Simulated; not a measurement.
Ge: geometry relaxation

Ge (9 atoms in the cell), computed with DFT, PBE, plane waves, PAW, no spin polarisation.

The structure was made by a generator, so it may or may not be a known phase. Figures and captions count atoms from 1; the log counts them from 0 in places.

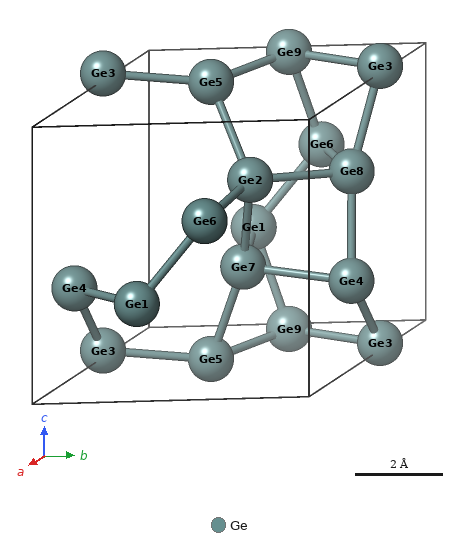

Fig. 1: The structure as given in the input (ball-and-stick view of the cell of the calculation, seen slightly off an axis; atoms are numbered from 1 in the order of the input). Near neighbours in the crystal (not all of them lie inside the picture): Ge has 4 Ge at 2.51 to 2.58 Å.

Input:
```yaml
crystal:
  lattice:
    - [6.413225518, 0.0, 0.0]
    - [-3.206612759, 5.5540162188, 0.0]
    - [0.0, 0.0, 6.7084737044]
  atoms:
    - { symbol: Ge, position: [0.0080632509, 0.3816025999, 0.353861971] }
    - { symbol: Ge, position: [0.6183974001, 0.626460651, 0.6871953043] }
    - { symbol: Ge, position: [0.373539349, 0.9919367491, 0.0205286376] }
    - { symbol: Ge, position: [0.6183974001, 0.9919367491, 0.3128046957] }
    - { symbol: Ge, position: [0.373539349, 0.3816025999, 0.9794713624] }
    - { symbol: Ge, position: [0.0080632509, 0.626460651, 0.646138029] }
    - { symbol: Ge, position: [0.4637745513, 0.5362254487, 0.3333333333] }
    - { symbol: Ge, position: [0.4637745513, -0.0724508974, 0.6666666667] }
    - { symbol: Ge, position: [1.0724508974, 0.5362254487, 0.0] }
basis:
  ecutwfc: 420
  ecutrho_ratio: 6
kpoints:
  mp_grid: { grid: [6, 6, 6] }
hamiltonian:
  xc: pbe
scf:
  occupations: { method: methfessel_paxton, width: 0.001 }
  n_extra_bands: 1
output:
  forces: true
  eigenvalues: true
  stress: true
relax:
  adjacent_minimum: "off"
  f_tol: 0.01
  max_steps: 80
  cell: { stress_tol: 0.05 }
```

Hardware: 1 thread of Intel Xeon (Granite Rapids), 16 GiB of memory available, shared host.

Run as:
```bash
dft run input.yaml --threads 1 --pin off --max-ram 2560MiB --backend cpu --events-out ev --progress --plain --runs-dir out
```

What the program printed:
```
scf.n_extra_bands = 1 over 63 filled bands (N_el = 126.0): the run solves 64 bands
Engine: dft, x86_64-unknown-linux-gnu
Pseudopotentials: kind: paw
Pseudopotential: Ge, paw, valence charge 14, recommended cutoff 420 eV (normal), Ge.paw
Functional definition: PBE
  parameter kappa = 0.804
  parameter beta = 0.06672455060314922
  exchange = pbe_x(kappa = kappa, mu = beta*pi^2/3)
  correlation = pbe_c(beta = beta)
Crystal: 9 atoms, lattice volume = 238.950 Å³
Basis set: ecut = 420 eV, 4691 PW (Γ), exchange–correlation on 108×108×120 points (8 copies of the dense FFT grid, shifted against one another)
Bands: 64, of which v1, the nominal top of the filled ones, is band 63 counted from 1 (62 counted from 0)
Symmetry: 6 space group operations
Space group: P3112 (ITA 151), of the structure as read, at distance tolerance 6.2e-5 Å
k-points: 34 of 216 (time reversal used)
Non-local potential: Ge, projectors of the file, l = 0: 2, l = 1: 2, l = 2: 3, l = 3: 1
PAW form: soft (Blöchl's): semilocal exchange-correlation on the pseudo side does not see the compensation charge
PAW one-centre angular grid: Ge, 590 points (default); XC on 64 Gauss nodes
Initial density: superposition of atomic densities (neutral atoms: chi_scale 0, normalization atom), corrected by the library's trained network
Initial wavefunctions: pseudopotential atomic-orbital guess
Functional: x = pbe(κ = 0.804, μ = 0.2195149727645171), c = pbe(β = 0.06672455060314922)
SCF iter   1: F=—  HF=-38651.974061 eV  |F-HF|=—  |Δ(HF+E_count)|=         —  Δρ=2.49e-3  dr2=2.02e-2  ethr=1.77e-3  ⟨swp⟩=6.0  Hψ=8215  notcnv=0
preconditioner: auto → LDOS  [insulator: Δε(μ)=0.092 eV  Ē_g=19.534 eV  σ=0.001 eV  W_gap=0.83  n_scr=70 (ndim 8)  ℏωp=27.0 eV  f_vac=0.148  D(μ)=67.83/eV (n_scr^D=1508)  ε∞_Penn≈2.9  β→1.0]
SCF iter   2: F=—  HF=-38651.968130 eV  |F-HF|=—  |Δ(HF+E_count)|=   5.93e-3  S|Δr|=    0.00e0  Δρ=1.51e-3  dr2=6.60e-3  ethr=1.60e-5  ⟨swp⟩=2.9  Hψ=5064  notcnv=0
SCF iter   3: F=—  HF=-38651.969608 eV  |F-HF|=—  |Δ(HF+E_count)|=   1.48e-3  S|Δr|=    0.00e0  Δρ=7.30e-4  dr2=2.75e-3  ethr=5.24e-6  ⟨swp⟩=3.0  Hψ=4386  notcnv=0
SCF iter   4: F=—  HF=-38651.969818 eV  |F-HF|=—  |Δ(HF+E_count)|=   2.10e-4  S|Δr|=    0.00e0  Δρ=5.20e-4  dr2=1.83e-3  ethr=2.18e-6  ⟨swp⟩=3.0  Hψ=4351  notcnv=0
SCF iter   5: F=—  HF=-38651.969889 eV  |F-HF|=—  |Δ(HF+E_count)|=   7.04e-5  S|Δr|=    0.00e0  Δρ=4.54e-4  dr2=1.31e-3  ethr=1.45e-6  ⟨swp⟩=2.0  Hψ=2285  notcnv=0
SCF iter   6: F=—  HF=-38651.969748 eV  |F-HF|=—  |Δ(HF+E_count)|=   1.41e-4  S|Δr|=    0.00e0  Δρ=3.63e-4  dr2=8.77e-4  ethr=1.04e-6  ⟨swp⟩=3.0  Hψ=4352  notcnv=0
SCF iter   7: F=—  HF=-38651.969558 eV  |F-HF|=—  |Δ(HF+E_count)|=   1.91e-4  S|Δr|=    0.00e0  Δρ=1.91e-4  dr2=1.76e-4  ethr=6.96e-7  ⟨swp⟩=2.1  Hψ=2711  notcnv=0
SCF iter   8: F=—  HF=-38651.969573 eV  |F-HF|=—  |Δ(HF+E_count)|=   1.49e-5  S|Δr|=    0.00e0  Δρ=7.37e-5  dr2=1.46e-5  ethr=1.39e-7  ⟨swp⟩=3.8  Hψ=4381  notcnv=0
SCF iter   9: F=—  HF=-38651.969555 eV  |F-HF|=—  |Δ(HF+E_count)|=   1.76e-5  S|Δr|=    0.00e0  Δρ=3.08e-5  dr2=3.09e-6  ethr=1.16e-8  ⟨swp⟩=2.0  Hψ=4352  notcnv=0
SCF iter  10: F=—  HF=-38651.969556 eV  |F-HF|=—  |Δ(HF+E_count)|=   1.17e-6  S|Δr|=    0.00e0  Δρ=1.30e-5  dr2=5.85e-7  ethr=2.45e-9  ⟨swp⟩=2.0  Hψ=4342  notcnv=0
SCF iter  11: F=-38651.969557 eV  HF=-38651.969557 eV  |F-HF|=2.22e-7  |Δ(HF+E_count)|=   3.10e-7  S|Δr|=    0.00e0  Δρ=5.59e-6  dr2=6.06e-8  ethr=7.94e-11  ⟨swp⟩=3.0  Hψ=9128  notcnv=0
SCF 1 converged in 11 iterations: F = -38651.969557 eV  dr2 = 6.06e-8
  greatest PAW one-centre occupation: 0.998 electrons in one spin orbital (limit 2), on the Ge atom at site 6 (counted from 0), in its partial waves of l = 2
relax step   1: F+E_penalty+E_count = -38651.96955681 eV  Δ(F+E_penalty+E_count) = +0.000e0 eV  max|allowed force component| = 8.025e-3 eV/Å  Δτ_max = 0.0000 Å  P = -0.001 GPa  Ω = 238.950 Å³  (11 SCF iters, dr2 threshold 1.00e-7 eV, accepted)
Initial density: handed on by an earlier stage of this run
Initial wavefunctions: pseudopotential atomic-orbital guess (no wavefunctions were taken with the density)
iter 1 solved again at ethr=1.57e-7 eV; its pass at ethr=3.10e-3 eV (dr2=1.98e-4 eV) is discarded
SCF iter   1: F=—  HF=-38651.969597 eV  |F-HF|=—  |Δ(HF+E_count)|=         —  Δρ=5.62e-6  dr2=6.26e-8  ethr=1.57e-7  ⟨swp⟩=3.2  Hψ=13285  notcnv=0
eigensolver tolerance schedule: the retry pair's looser diagonalisation over-reported the residual by 3160.31 of it (diagonalisation noise at 0.19 of the residual, at the tolerance the schedule requests for it); recorded, not acted on — ethr = c·dr2/N_el stays at c = 1.0e-1
preconditioner: auto → LDOS  [insulator: Δε(μ)=0.087 eV  Ē_g=19.533 eV  σ=0.001 eV  W_gap=0.83  n_scr=70 (ndim 8)  ℏωp=27.0 eV  f_vac=0.150  D(μ)=67.83/eV (n_scr^D=1508)  ε∞_Penn≈2.9  β→1.0]
SCF iter   2: F=—  HF=-38651.969557 eV  |F-HF|=—  |Δ(HF+E_count)|=   3.98e-5  S|Δr|=    0.00e0  Δρ=3.13e-6  dr2=1.71e-8  ethr=4.97e-11  ⟨swp⟩=3.0  Hψ=6292  notcnv=0
SCF iter   3: F=—  HF=-38651.969557 eV  |F-HF|=—  |Δ(HF+E_count)|=   3.22e-8  S|Δr|=    0.00e0  Δρ=2.03e-6  dr2=9.71e-9  ethr=1.36e-11  ⟨swp⟩=2.0  Hψ=4318  notcnv=0
SCF iter   4: F=—  HF=-38651.969557 eV  |F-HF|=—  |Δ(HF+E_count)|=  6.48e-10  S|Δr|=    0.00e0  Δρ=6.05e-7  dr2=1.15e-9  ethr=7.71e-12  ⟨swp⟩=2.0  Hψ=4318  notcnv=0
SCF iter   5: F=—  HF=-38651.969557 eV  |F-HF|=—  |Δ(HF+E_count)|=  4.00e-10  S|Δr|=    0.00e0  Δρ=3.46e-7  dr2=6.23e-10  ethr=1.00e-12  ⟨swp⟩=3.0  Hψ=4318  notcnv=0
SCF iter   6: F=—  HF=-38651.969557 eV  |F-HF|=—  |Δ(HF+E_count)|=  2.26e-10  S|Δr|=    0.00e0  Δρ=2.68e-7  dr2=4.48e-10  ethr=1.00e-12  ⟨swp⟩=1.9  Hψ=2229  notcnv=0
SCF iter   7: F=—  HF=-38651.969557 eV  |F-HF|=—  |Δ(HF+E_count)|=  7.28e-12  S|Δr|=    0.00e0  Δρ=2.23e-7  dr2=3.54e-10  ethr=1.00e-12  ⟨swp⟩=1.0  Hψ=2176  notcnv=0
SCF iter   8: F=—  HF=-38651.969557 eV  |F-HF|=—  |Δ(HF+E_count)|=  8.73e-11  S|Δr|=    0.00e0  Δρ=1.64e-7  dr2=1.03e-10  ethr=1.00e-12  ⟨swp⟩=1.5  Hψ=2200  notcnv=0
SCF iter   9: F=-38651.969557 eV  HF=-38651.969557 eV  |F-HF|=4.37e-11  |Δ(HF+E_count)|=    0.00e0  S|Δr|=    0.00e0  Δρ=1.11e-7  dr2=4.68e-11  ethr=1.00e-12  ⟨swp⟩=4.0  Hψ=7151  notcnv=0
SCF 2 converged in 9 iterations: F = -38651.969557 eV  dr2 = 4.68e-11
  greatest PAW one-centre occupation: 0.998 electrons in one spin orbital (limit 2), on the Ge atom at site 7 (counted from 0), in its partial waves of l = 2
relax step   2: F+E_penalty+E_count = -38651.96955683 eV  Δ(F+E_penalty+E_count) = -2.133e-8 eV  max|allowed force component| = 8.045e-3 eV/Å  Δτ_max = 0.0000 Å  P = -0.001 GPa  Ω = 238.950 Å³  stress off target by 2.95e-2 GPa  SCF on the basis re-selected at this cell (its energy is not comparable with the rows above)  (9 SCF iters)
```

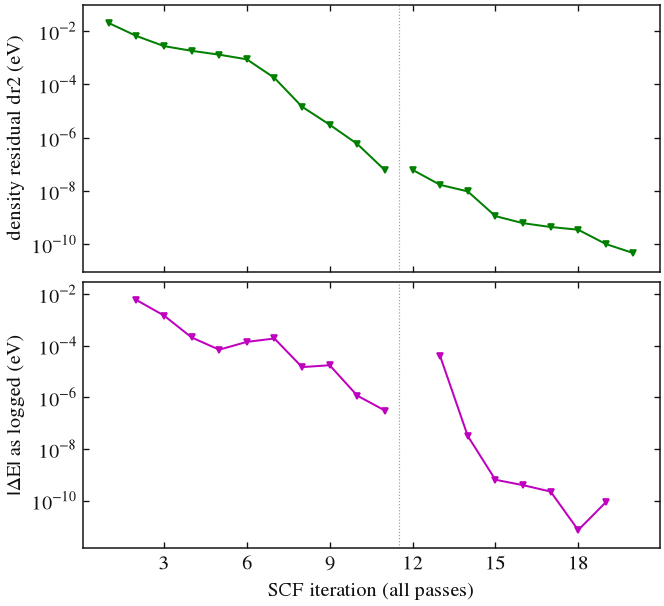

Fig. 2: Convergence of the self-consistent field: density residual dr2 and size of the energy change against the SCF iteration. The dotted lines part the SCF passes of the relaxation: geometry steps, rejected trials and re-solves on a re-selected basis. The passes take 11 and 9 iterations.

```
basis re-selected at this cell: Δ(F+E_penalty+E_count) = -2.133e-8 eV, ΔP = -0.000 GPa vs the last step (what re-selecting the basis moved, of the pressure what is left beyond the Pulay correction that the steps carried, after the strain that the cell walked since its last selection, with what the two solves' SCF thresholds leave and, on support functions, any second-order correction that the steps lacked; it is no measure of the basis error at this ecutwfc). This SCF's stress stands 2.95e-2 GPa from its target on what of the cell is left free (relax.cell.stress_tol is 5.00e-2 GPa) and its largest allowed force component is 8.05e-3 eV/Å (relax.f_tol is 1.00e-2 eV/Å): within both
SCF converged after 9 iterations
Stability not checked: this state was not tested for a lower state beside it, because cold or Methfessel-Paxton smearing, or corrected tetrahedra, fill the levels in a way that the test cannot read (fill_not_monotonic; see scf.lower_state_search)
Free energy (F): -38651.969557 eV
Harris-Foulkes:  -38651.969557 eV  (|F-HF|=4.37e-11)
Internal energy: -38651.969549 eV  (E = F + TS)
E sigma→0 (E₀):  -38651.969555 eV
Entropy (-TS):   -0.000008 eV (-0.001 meV/atom)
Fermi energy:    6.383975 eV
--- Per-component energies (eV) ---
  E_band       = -1571.388145
  E_kinetic    = 993.651244
  E_local      = -24620.262429  (includes V_loc(G=0)·N_el)
  E_nonlocal   = 3754.846309
  E_hartree    = 10835.173652
  E_xc         = -675.967385
  E_vxc        = -575.347613  (∫ρ·V_xc dr)
  E_paw        = -18166.984589  (= ΣΔE_a)
  E_vpaw       = -2794.623400  (= ΣTr[D̂ρ^β])
  E_aug_tail   = 0.000571  (compensation charges beyond the density's cutoff)
  E_ewald      = -10772.426923
  E_smearing   = -0.000008  (= −TS)
  E_closure    = 0.000000  (closes the sum)
  Σ components = -38651.969557   (vs F -38651.969557, Δ=0.00e0)
--- Forces (eV/Å), atoms counted from 1 ---
  atom   1  Ge     0.00093857     0.00220381    -0.00038312
  atom   2  Ge    -0.00237784    -0.00028908    -0.00038312
  atom   3  Ge     0.00143927    -0.00191473    -0.00038312
  atom   4  Ge    -0.00143927    -0.00191473     0.00038312
  atom   5  Ge    -0.00093857     0.00220381     0.00038312
  atom   6  Ge     0.00237784    -0.00028908     0.00038312
  atom   7  Ge    -0.00696754     0.00402271    -0.00000000
  atom   8  Ge    -0.00000000    -0.00804543     0.00000000
  atom   9  Ge     0.00696754     0.00402271     0.00000000
  max |Σ_I F_I| component: 6.15e-16 eV/Å
--- Stress (GPa, compression-positive) ---
        0.013679       0.000000      -0.000000
        0.000000       0.013679      -0.000000
       -0.000000      -0.000000      -0.029514
  P = ⅓ Tr σ = -0.0007 GPa (-0.007 kbar)
--- Band table (eV; the first three rows and the last of 34) ---
  k-point 0: bands = ["-18.1818", "-18.1420", "-18.1420", "-18.1222", "-18.1222", "-18.1201", "-18.1083", "-18.1083", "-18.0920", "-18.0709", "-18.0704", "-18.0704", "-18.0580", "-18.0580", "-18.0514", "-18.0502", "-18.0446", "-18.0446", "-18.0279", "-18.0279", "-18.0147", "-17.9993", "-17.9993", "-17.9827", "-17.9719", "-17.9699", "-17.9559", "-17.9559", "-17.9419", "-17.9419", "-17.9400", "-17.9400", "-17.9323", "-17.9236", "-17.9236", "-17.9144", "-17.9106", "-17.9106", "-17.8989", "-17.8817", "-17.8817", "-17.8464", "-17.8308", "-17.8288", "-17.8288", "-5.6649", "-2.9135", "-2.9135", "-2.5121", "-2.5121", "-0.4333", "-0.1171", "-0.1171", "0.7795", "2.5992", "3.3878", "3.3878", "4.2593", "4.5828", "4.5828", "4.7470", "4.7852", "4.7852", "7.8678"]
  k-point 1: bands = ["-18.1812", "-18.1485", "-18.1419", "-18.1246", "-18.1203", "-18.1182", "-18.1101", "-18.1073", "-18.0940", "-18.0798", "-18.0723", "-18.0667", "-18.0630", "-18.0558", "-18.0518", "-18.0480", "-18.0451", "-18.0308", "-18.0213", "-18.0198", "-18.0150", "-18.0036", "-17.9868", "-17.9867", "-17.9736", "-17.9707", "-17.9625", "-17.9605", "-17.9519", "-17.9490", "-17.9392", "-17.9354", "-17.9330", "-17.9289", "-17.9141", "-17.9133", "-17.9054", "-17.9018", "-17.8971", "-17.8886", "-17.8792", "-17.8514", "-17.8371", "-17.8288", "-17.8243", "-5.5829", "-3.6946", "-2.4709", "-2.4118", "-2.1124", "-0.7134", "-0.6483", "0.3899", "0.8606", "2.9520", "2.9570", "3.7003", "3.9435", "4.0642", "4.3234", "5.0833", "5.3910", "5.4600", "7.7495"]
  k-point 2: bands = ["-18.1786", "-18.1611", "-18.1424", "-18.1320", "-18.1146", "-18.1145", "-18.1103", "-18.1033", "-18.0980", "-18.0848", "-18.0751", "-18.0686", "-18.0660", "-18.0573", "-18.0566", "-18.0468", "-18.0330", "-18.0207", "-18.0173", "-18.0100", "-17.9997", "-17.9965", "-17.9945", "-17.9842", "-17.9788", "-17.9715", "-17.9678", "-17.9677", "-17.9550", "-17.9523", "-17.9397", "-17.9371", "-17.9346", "-17.9281", "-17.9169", "-17.9149", "-17.9036", "-17.8924", "-17.8879", "-17.8855", "-17.8805", "-17.8620", "-17.8473", "-17.8260", "-17.8232", "-5.3380", "-4.3807", "-2.2871", "-2.1579", "-1.6413", "-1.2491", "-0.9149", "0.7759", "0.9722", "2.4063", "3.2976", "3.3983", "4.1293", "4.1370", "4.9090", "5.4919", "5.6257", "5.8772", "7.1911"]
  k-point 33: bands = ["-18.1645", "-18.1556", "-18.1477", "-18.1303", "-18.1284", "-18.1281", "-18.1009", "-18.0977", "-18.0934", "-18.0873", "-18.0847", "-18.0789", "-18.0562", "-18.0504", "-18.0503", "-18.0403", "-18.0355", "-18.0348", "-18.0223", "-18.0176", "-18.0064", "-17.9981", "-17.9912", "-17.9905", "-17.9761", "-17.9754", "-17.9614", "-17.9563", "-17.9478", "-17.9423", "-17.9363", "-17.9313", "-17.9236", "-17.9203", "-17.9149", "-17.9111", "-17.9022", "-17.8998", "-17.8971", "-17.8869", "-17.8841", "-17.8802", "-17.8512", "-17.8281", "-17.8212", "-5.0062", "-3.9035", "-3.5949", "-2.9491", "-1.3229", "-1.2809", "-0.3683", "0.4116", "1.4349", "3.4241", "3.6617", "3.7498", "3.8140", "4.6178", "4.8313", "5.2606", "5.9853", "6.1208", "6.7776"]
--- Relaxed structure (1 steps of the walk, 1 accepted, 1 SCFs on fresh bases) ---
  F+E_penalty+E_count = -38651.96955683 eV   max|allowed force component| = 8.045e-3 eV/Å   (the final SCF, on the basis selected at the relaxed cell)
  cell:  # Å, volume = 238.9502 Å³
    - [6.413225518007727, 0.0, 0.0]
    - [-3.2066127590038636, 5.554016218793308, 0.0]
    - [0.0, 0.0, 6.7084737044]
  atoms:
    - { symbol: Ge, position: [0.008063250900000013, 0.3816025999, 0.35386197096666666] }
    - { symbol: Ge, position: [0.6183974001, 0.626460651, 0.6871953043] }
    - { symbol: Ge, position: [0.373539349, 0.9919367491, 0.020528637633333326] }
    - { symbol: Ge, position: [0.6183974001, 0.9919367491, 0.3128046957] }
    - { symbol: Ge, position: [0.37353934899999996, 0.3816025999, 0.9794713623666667] }
    - { symbol: Ge, position: [0.00806325090000004, 0.626460651, 0.6461380290333333] }
    - { symbol: Ge, position: [0.4637745513, 0.5362254487, 0.3333333333333333] }
    - { symbol: Ge, position: [0.4637745513, -0.0724508974, 0.6666666666666666] }
    - { symbol: Ge, position: [1.0724508974, 0.5362254487, 0.0] }
```

Trajectory as extended XYZ (Å, eV, eV/Å), 2 frames, from step=1 to step=2:
```
9
Lattice="6.4132 0.0000 0.0000 -3.2066 5.5540 0.0000 0.0000 0.0000 6.7085" Properties=species:S:1:pos:R:3:forces:R:3 step=1 energy=-38651.96956 pressure_GPa=-0.00
Ge   -1.1719    2.1194    2.3739    0.0010   0.0022  -0.0004
Ge    1.9571    3.4794    4.6100   -0.0024  -0.0003  -0.0004
Ge   -0.7852    5.5092    0.1377    0.0014  -0.0019  -0.0004
Ge    0.7852    5.5092    2.0984   -0.0014  -0.0019   0.0004
Ge    1.1719    2.1194    6.5708   -0.0010   0.0022   0.0004
Ge   -1.9571    3.4794    4.3346    0.0024  -0.0003   0.0004
Ge    1.2548    2.9782    2.2362   -0.0069   0.0040   0.0000
Ge    3.2066   -0.4024    4.4723    0.0000  -0.0080   0.0000
Ge    5.1584    2.9782    0.0000    0.0069   0.0040   0.0000
9
Lattice="6.4132 0.0000 0.0000 -3.2066 5.5540 0.0000 0.0000 0.0000 6.7085" Properties=species:S:1:pos:R:3:forces:R:3 step=2 energy=-38651.96956 pressure_GPa=-0.00
Ge   -1.1719    2.1194    2.3739    0.0009   0.0022  -0.0004
Ge    1.9571    3.4794    4.6100   -0.0024  -0.0003  -0.0004
Ge   -0.7852    5.5092    0.1377    0.0014  -0.0019  -0.0004
Ge    0.7852    5.5092    2.0984   -0.0014  -0.0019   0.0004
Ge    1.1719    2.1194    6.5708   -0.0009   0.0022   0.0004
Ge   -1.9571    3.4794    4.3346    0.0024  -0.0003   0.0004
Ge    1.2548    2.9782    2.2362   -0.0070   0.0040   0.0000
Ge    3.2066   -0.4024    4.4723    0.0000  -0.0080   0.0000
Ge    5.1584    2.9782    0.0000    0.0070   0.0040   0.0000
```

Key numbers:

```json
{"quantity": "outcome", "value": "converged"}
{"quantity": "space group (tolerance 0.01 Å)", "value": "P3₁12 (151)"}
{"quantity": "electrons treated", "value": "126"}
{"quantity": "free energy", "value": "−38651.9696 eV"}
{"quantity": "Fermi energy", "value": "6.384 eV"}
{"quantity": "gap on the k-point mesh", "value": "none (metallic)"}
{"quantity": "pressure", "value": "0.00 GPa"}
{"quantity": "final volume", "value": "238.95 Å³"}
{"quantity": "largest force (length of the vector) at the end", "value": "0.008 eV/Å"}
{"quantity": "final cell", "value": "a = 6.413 Å, b = 6.413 Å, c = 6.708 Å, α = 90.00°, β = 90.00°, γ = 120.00°"}
{"quantity": "wall time", "value": "67 s"}
{"quantity": "peak memory", "value": "0.85 GiB"}
```

Settings chosen away from the usual ones: scf.n_extra_bands set to 1; scf.occupations.method set to methfessel_paxton (from gaussian); scf.occupations.width set to 0.001 (from 0.1); basis.ecutrho_ratio set to 6.
